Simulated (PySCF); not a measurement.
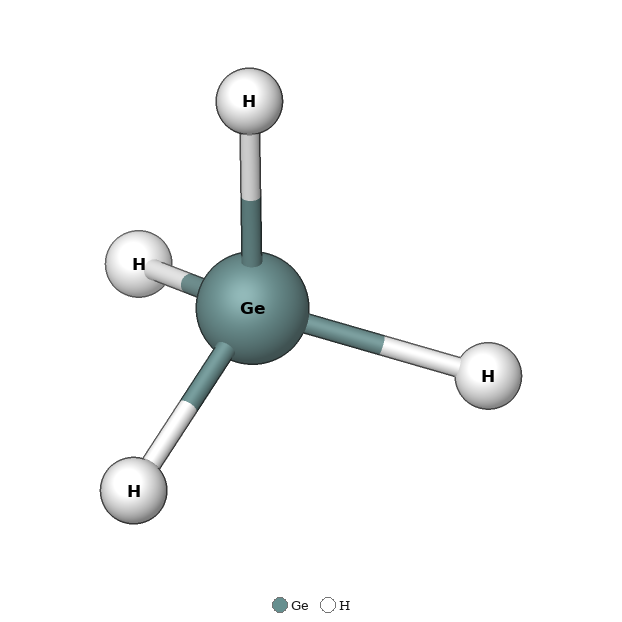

Computed geometry: PBE0-D3(BJ)/def2-SVP optimisation. No frequency run is at hand to confirm it as a minimum. Level of theory: PBE0-D3(BJ)/def2-SVP, gas phase (PySCF 2.14.0).

Computed properties:

The species is GeH₄ (`[GeH4]`).
- rotational constants: 79.620, 79.603, 79.558 GHz

The PBE0-D3(BJ)/def2-SVP geometry optimisation behind this (5 atoms in its input) took 3.1 s of wall time on one thread of Arm Neoverse V1, with a peak memory of 0.27 GiB. The host was shared, so the time is rough.
